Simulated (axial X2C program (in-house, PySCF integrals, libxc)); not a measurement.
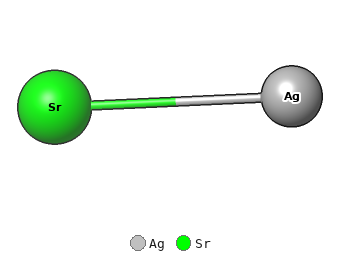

**Figure 1.** The molecule at the reference distance of 3.000 Å.

Relativistic diatomic calculation for AgSr

- system: AgSr, single determinant with Ω = 1/2.
- method: BP86, two-component X2C with atomic mean-field Coulomb and Gaunt terms, Ag dyall-cv3z, Sr dyall-cv3z (cores contracted) (axial X2C program (in-house, PySCF integrals, libxc))

**Input file**
```
{"zs": [47, 38], "q": 0, "bas": ["dyall-cv3z", "dyall-cv3z"], "levels": ["PBE0", "HF", "BP86"], "cc": true, "r0": 3.13, "thr": -1.0, "nmax": 90, "npts": 10, "nst": 2, "ntry": 6}
```

The line is the task of a batch: nuclear charges, charge, bases, the levels to run, a first guess of the distance and further settings. This report covers BP86 with spin-orbit coupling. The log is that of the reference distance 3 Å.

Launched within a batch (the task file carries these settings):
```bash
python <driver script> task.json out
```

**The program's output**
```
two-component X2C + atomic mean field  BP86
basis functions 283  fitting functions 1342  grid points 5809
iter        total energy     max residual
   1      -8492.438941911     2.16e-01
   2      -8492.443689029     1.49e-02
   3      -8492.445576556     3.07e-02
   4      -8492.445977528     4.99e-03
   5      -8492.445997371     8.26e-03
   6      -8492.446078200     1.76e-03
   7      -8492.446082100     4.39e-04
   8      -8492.446083319     3.05e-04
   9      -8492.446083541     1.04e-04
  10      -8492.446083592     5.62e-05
  11      -8492.446083595     7.24e-06
converged
one-electron -12348.62821439  Coulomb 3802.80333305  exact exchange 0.00000000  xc functional -257.49991431  nuclear repulsion 315.03683290  atomic mean-field constant -4.15812084
```

**The points of the curve**

```csv
R (Å),E (hartree),"dipole (D; origin at the first atom, positive when the second is positive)",highest filled (eV),lowest empty (eV)
2.820,−8492.445528,3.09,−3.33,−2.71
2.910,−8492.446272,3.28,−3.37,−2.75
3.000,−8492.446084,3.47,−3.40,−2.80
3.105,−8492.444978,3.68,−3.44,−2.85
3.210,−8492.443181,3.88,−3.48,−2.90
```

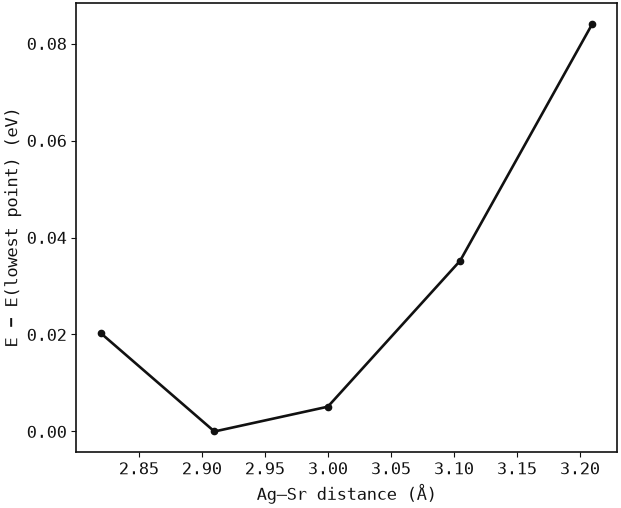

**Figure 2.** Energy at 5 bond lengths, for one set of occupations held fixed; the line joins the points. A polynomial of degree 3 through 5 points gives rₑ = 2.934 Å, ωₑ = 127.9 cm⁻¹ and Bₑ = 0.04060 cm⁻¹. The minimum lies 1.35 eV below Ag + Sr, each computed as one determinant at the same level.

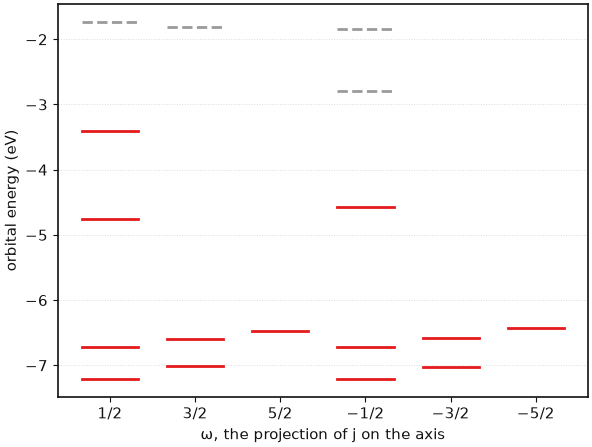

**Figure 3.** Orbital energies near the frontier at 3.00 Å, filled (solid) and empty (dashed). The highest filled spinor (1/2; 33 % Sr s, 31 % Sr p) lies at −3.40 eV, the lowest empty one (−1/2; 41 % Sr s, 26 % Sr p) at −2.80 eV.

**Summary**

```tsv
quantity	value
outcome	converged
bond length rₑ	2.934 Å
ωₑ	127.9 cm⁻¹
energy at the minimum	−8492.44630 hartree
depth below the fragments	1.35 eV
hardware	1 thread of Arm Neoverse V1, 24 GiB of memory available, shared host
wall time	6.5 s
peak memory	0.97 GiB
```

**Notes**

Caveats: 5 of the 10 points asked for were kept.
